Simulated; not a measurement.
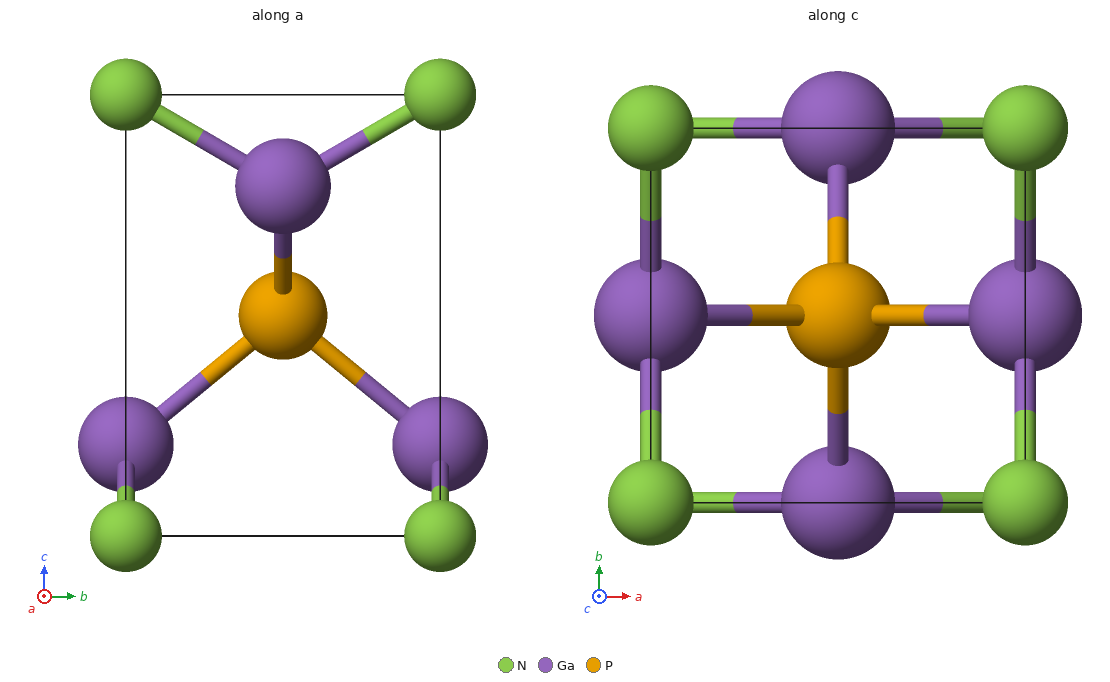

The figure gives a ball-and-stick picture of the atoms, viewed along the a axis and along the c axis. The lines enclose the conventional unit cell; boundary atoms appear with their images.

Ga2PN, space group P-4m2 (No. 115), a = 3.53 Å, b = 3.53 Å, c = 4.96 Å, α = 90.00°, β = 90.00°, γ = 90.00°.

Computed with difference of finished runs, DFT, HSE06, plane waves, PAW. Settings: wavefunction cutoff 420 eV.

**Is it conducting or gapped at this level?**

A semiconductor at this level, with a gap of 0.33 eV.

The cell started as a structure type filled with these elements by a generator (whether the compound takes this form wasn't checked). Earlier steps of the study may have refined or changed the cell and positions. It went into a calculation with the program.
